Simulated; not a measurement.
# A thicker film of KF (110) from two thinner ones

In a field along its normal an insulating film takes a dipole p. Written as a length, p/(ε₀AE), it should grow by 1 − 1/ε for each ångström added.

How it was computed: unnamed code, plane waves with PAW datasets (the program's set soft_2), LDA; rocksalt films relaxed at a bulk in-plane lattice constant near the measured one, then held in weak fields of both signs with a dipole correction (A is the cell's area, E the outer field).

```tsv
run	distance between the outer atoms (Å)	p/(ε₀AE) (Å)
5 units	6.916	4.853
8 units	12.239	7.590
12 units	19.324	?
```

**Question.** What value belongs in the row marked “?”, and how far can the other rows tell?

Two rows fix a line: slope = (7.590 − 4.853) / (12.239 − 6.916) = 0.5142, intercept 1.2967. That slope means ε = 1/(1 − 0.5142) = 2.06. At 19.324 it gives 0.5142 × 19.324 + 1.2967 = 11.233 Å, beyond the rows fitted. Rounding of the rows alone allows about ±0.003 Å there; two rows can't show whether the line holds.

The run itself gives 11.240 Å: a miss of +0.007 Å, or 0.1 % of the value. The length is met to within 1 %, though ε is more sensitive than the length: the two thickest films give ε = 2.06.

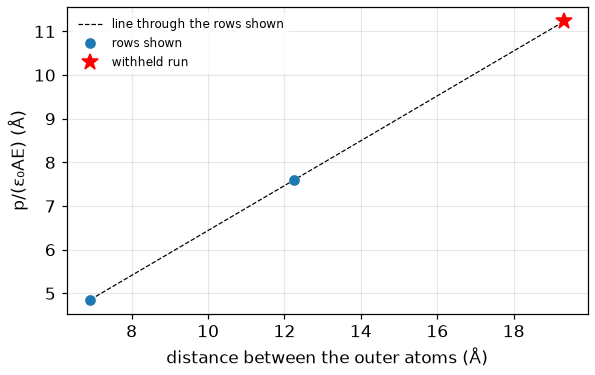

The fit and the withheld run.

**Limits.** This is the electronic response alone. A unit is one step of the cut along the normal (a plane, a pair of planes or a cell), and the layers relax along it, away from their bulk spacing where the functional's lattice constant differs from the one held.

Measured cost of this study's runs, whether or not they are used above (LDA, KF, k-mesh 8×6×1, cutoff 420 eV), all on 8 threads of Arm Neoverse V2, shared host:

| run | atoms | runs | wall time |
| --- | --- | --- | --- |
| relaxation of atoms | 10 | 3 | 23 to 29 s each |
| SCF | 10 | 3 | 7.7 to 9 s each |
| relaxation of atoms | 16 | 1 | 68 s |
| SCF | 16 | 3 | 18 to 21 s each |
| relaxation of atoms | 24 | 3 | 1.8 to 3.3 min each |
| SCF and DOS | 24 | 1 | 42 s |
| SCF | 24 | 2 | 45 to 46 s each |

[Logs are printed without paths, hosts, clocks, repeated set-up lines and the standing remarks that a program may print on its own settings, such as how far it seeks lower states.]
